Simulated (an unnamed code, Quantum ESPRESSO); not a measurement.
# puckered PAs, 1 layer against a metal electrode: the far face's level over the Fermi level at a withheld member of a series

**Set-up.** Quantum ESPRESSO 7.5, PBE, GBRV ultrasoft. The slab is relaxed neutral under PBE-D3(BJ), then held. ESM with bc3: vacuum below and a metal electrode about 6 Å above the top atoms. Fermi-Dirac smearing of 0.004 Ry and a dense mesh. Charges are set per cell from the starting area. The series steps the charge of the slab (positive: electrons removed).

| charge of the slab | far face's level over the Fermi level (eV) |
| --- | --- |
| 1 ×10¹³ e/cm² | 4.379 |
| 2 ×10¹³ e/cm² | 4.455 |
| 3 ×10¹³ e/cm² | 4.507 |
| 4.5 ×10¹³ e/cm² | 4.585 |
| 7 ×10¹³ e/cm² | 4.672 |
| 8 ×10¹³ e/cm² | 4.688 |

**Question.** What is the far face's level over the Fermi level at 6 ×10¹³ e/cm²?

**Worked estimate.** The rows at 4.5 ×10¹³ e/cm² and 7 ×10¹³ e/cm² give a slope of (4.672 − (4.585))/(7 − (4.5)) = 0.0348, so a straight line gives 4.637 eV. A parabola through these and the row at 3 ×10¹³ e/cm² gives 4.644 eV.

**The withheld run.** 4.643 eV. The line misses by −0.006 and the parabola by +0.001 eV. The parabola does better.

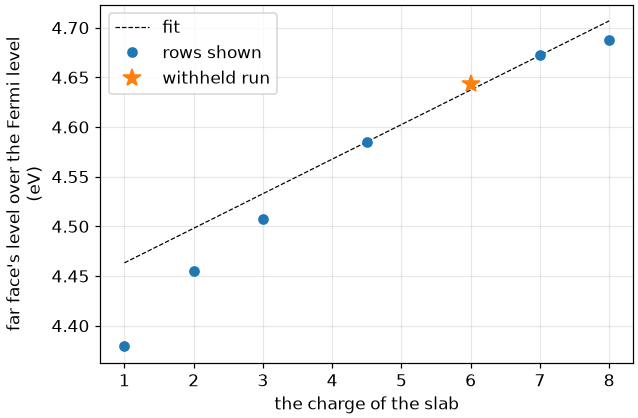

The rows shown, the fit and the withheld run.

**Limits.** Vacuum fills the gap; ions don't answer the charge; added electrons can spill towards the electrode at the most negative charges. Charges count on the starting cell, which the relaxation changed by some per cent. Members without a usable value, or on the other side of zero field or charge, are not listed.

Wall times in the study that this comes from, which may hold more runs than are used here (Quantum ESPRESSO's pw.x, SCF, PBE, AsP, 4 atoms, k-mesh 16×20×1, cutoff 40 Ry): 10 runs, 2.3 to 3.5 min each, on 4 MPI ranks of Intel Xeon Platinum 8375C at 2.90GHz (Ice Lake), shared host.
